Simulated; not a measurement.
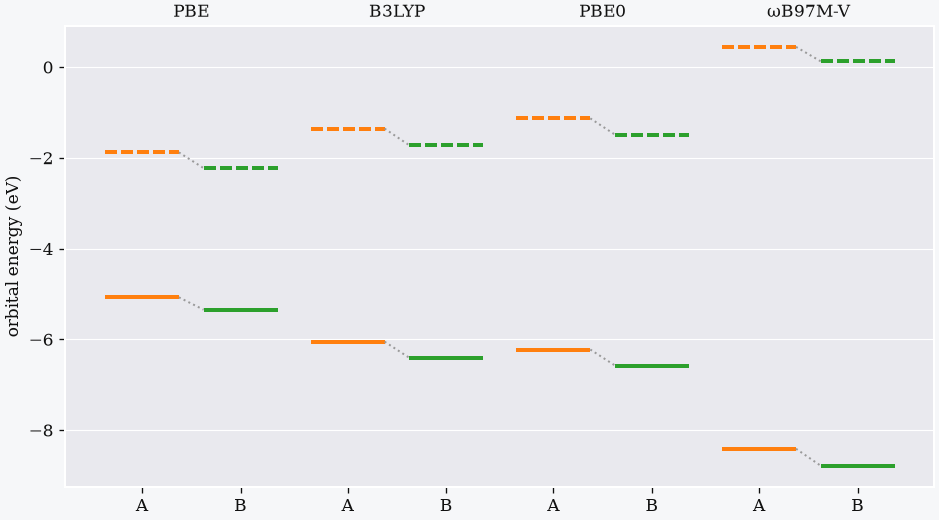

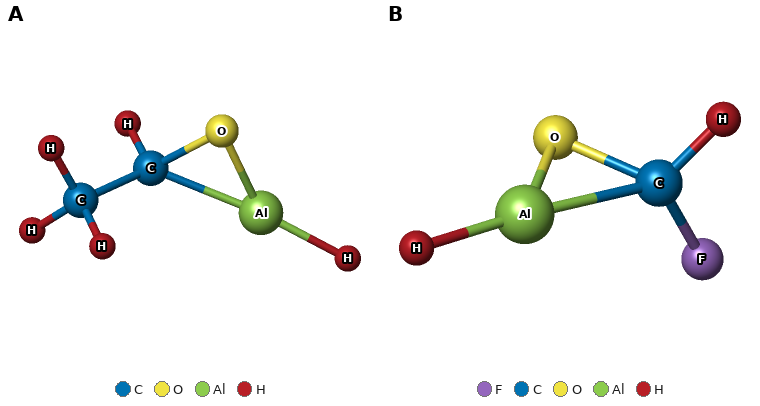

One change: A, C₂H₅AlO (SMILES C[C@H]1[O][AlH]1), becomes B, CH₂AlFO (SMILES F[C@H]1[O][AlH]1). CH₃ on C is replaced by F. HOMO (solid) and LUMO (dashed) computed in def2-TZVPP at PBE0-D4/def2-TZVP geometries, both minima by their frequencies, gas phase. Empty levels above zero depend strongly on the basis.

What does the change do to HOMO and LUMO?

Answer. PBE: the HOMO falls by 0.27 eV, the LUMO falls by 0.35 eV, and the separation goes from 3.19 to 3.12 eV. B3LYP: the HOMO falls by 0.36 eV, the LUMO falls by 0.37 eV, and the separation goes from 4.70 to 4.68 eV. PBE0: the HOMO falls by 0.35 eV, the LUMO falls by 0.36 eV, and the separation goes from 5.09 to 5.09 eV. ωB97M-V: the HOMO falls by 0.37 eV, the LUMO falls by 0.32 eV, and the separation goes from 8.86 to 8.91 eV.

Do the functionals agree on the effect?

Answer. They agree on the direction for both levels; the HOMO shift lies between −0.37 and −0.27 eV and the LUMO shift between −0.37 and −0.32 eV, while the separations themselves differ by up to 5.8 eV between functionals.
